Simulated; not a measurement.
CH$_{8}$N$_{2}$Si$_{2}$ (SMILES [SiH3]N=CN[SiH3])

Input

```
crystal:
  periodic: [false, false, false]
  atoms:
    - {symbol: Si, position_ang: [-1.972627, 0.640833, -0.086638]}
    - {symbol: N, position_ang: [-0.517883, 1.256717, 0.531237]}
    - {symbol: C, position_ang: [0.716475, 1.126962, 0.724784]}
    - {symbol: N, position_ang: [1.526000, 0.083559, 0.365977]}
    - {symbol: Si, position_ang: [1.037081, -1.370859, -0.475911]}
    - {symbol: H, position_ang: [-2.942063, 0.542028, 1.035718]}
    - {symbol: H, position_ang: [-2.487345, 1.604844, -1.094145]}
    - {symbol: H, position_ang: [-1.926243, -0.701177, -0.746104]}
    - {symbol: H, position_ang: [1.271768, 1.921439, 1.243937]}
    - {symbol: H, position_ang: [2.493464, 0.196664, 0.626705]}
    - {symbol: H, position_ang: [0.483843, -1.051482, -1.812767]}
    - {symbol: H, position_ang: [0.043844, -2.135714, 0.313854]}
    - {symbol: H, position_ang: [2.294183, -2.148413, -0.611946]}
basis:
  gaussian: {orbitals: def2-TZVPP}
hamiltonian: {xc: pbe0, dispersion: d4}
output: {orbitals: {seedname: orbitals}}
```

Run with:

```sh
dft run in.yaml --threads 4 --pin off --events-out ev --progress --plain --max-ram 10444MiB
```

Geometry: PBE0-D4/def2-TZVP.

Computed with RKS PBE0-D4/def2-TZVPP.

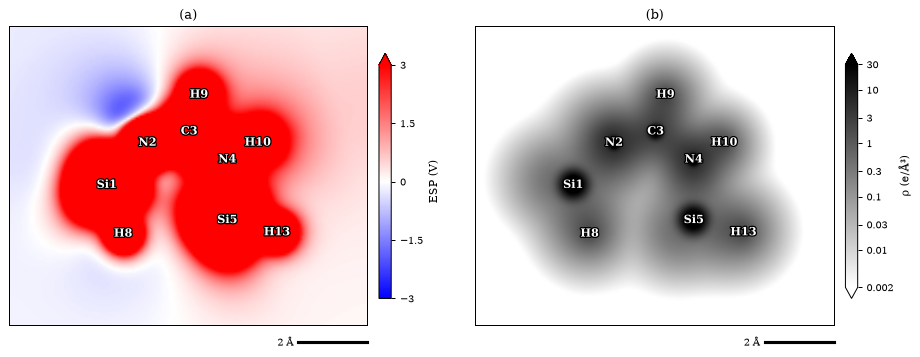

Figure 1. (a) molecular electrostatic potential; (b) total electron density on the plane of atoms Si5, N4 and H10.

### Describe what can be read from this map.

The plane passes through Si, N, C and H nuclei.
C–N (1.26 Å): ρ at the midpoint is about 2.9 e/Å³.
Si–N (1.70 Å): ρ is about 1.1 e/Å³ halfway.
N–H (1.01 Å): ρ is about 2.9 e/Å³ halfway.
C–N (1.37 Å): ρ is about 2.3 e/Å³ halfway.
Si–N (1.75 Å): ρ at the midpoint is about 1.1 e/Å³.
In this plane, outside the dense part of the molecule, the potential is most negative (−1.9 V) near N2.

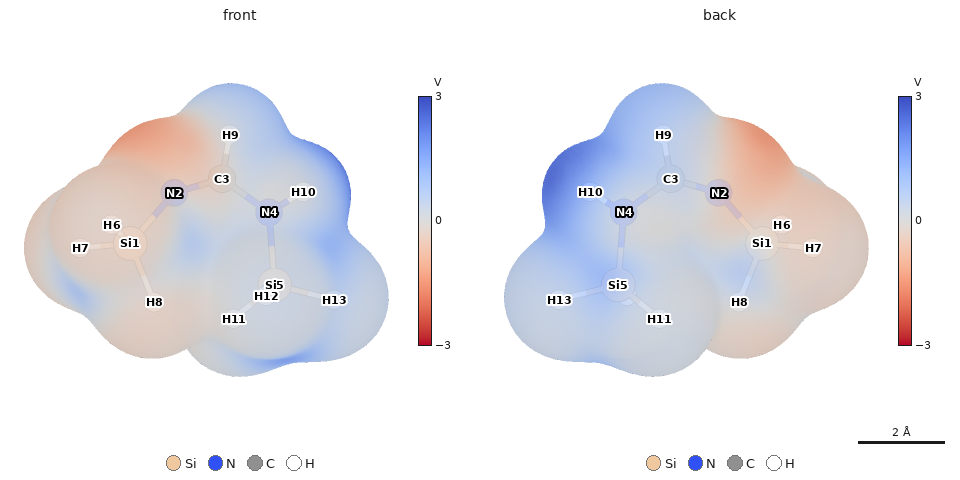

Figure 2. The molecular electrostatic potential painted on the density surface at 0.002 e/bohr³, seen from the front and from behind; red is negative and blue positive.

### Which sites attract a positive test charge, and which a negative one?

A positive charge is drawn to the negative regions and a negative charge to the positive ones. The most negative region (about −1.4 V) lies over N2, the most positive (about +2.4 V) over H10. N2 is a likely acceptor of a hydrogen bond.

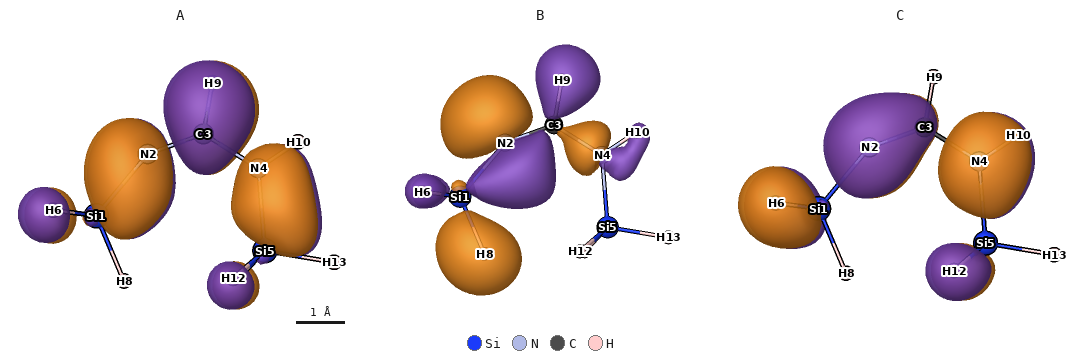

Figure 3. Three frontier orbitals at ±0.08 Å⁻³ᐟ² (orange and purple are the two phases), in no order.

### Order the three orbitals by energy and name them.

C is the HOMO−1 (−7.42 eV). Its weight (Hirshfeld) is mainly on N4 (about 30 %), N2 (about 30 %), C3 (about 10 %) and Si1 (about 10 %). B is the HOMO (−6.90 eV). By Hirshfeld shares it lies mainly on N2 (about 55 %), Si1 (about 15 %), C3 (about 10 %) and H8 (about 10 %). A is the LUMO (−0.20 eV). Its weight (Hirshfeld) is mainly on C3 (about 35 %), N2 (about 20 %), N4 (about 10 %), Si1 (about 10 %) and Si5 (about 10 %).

### What is the HOMO–LUMO gap?

6.70 eV between the orbital energies.

The PBE0-D4/def2-TZVPP single point behind this (13 atoms in its input) needed 2.1 s (wall time) on 4 threads of Intel Xeon 6975P-C. The host was shared with other jobs. The program was a development build.
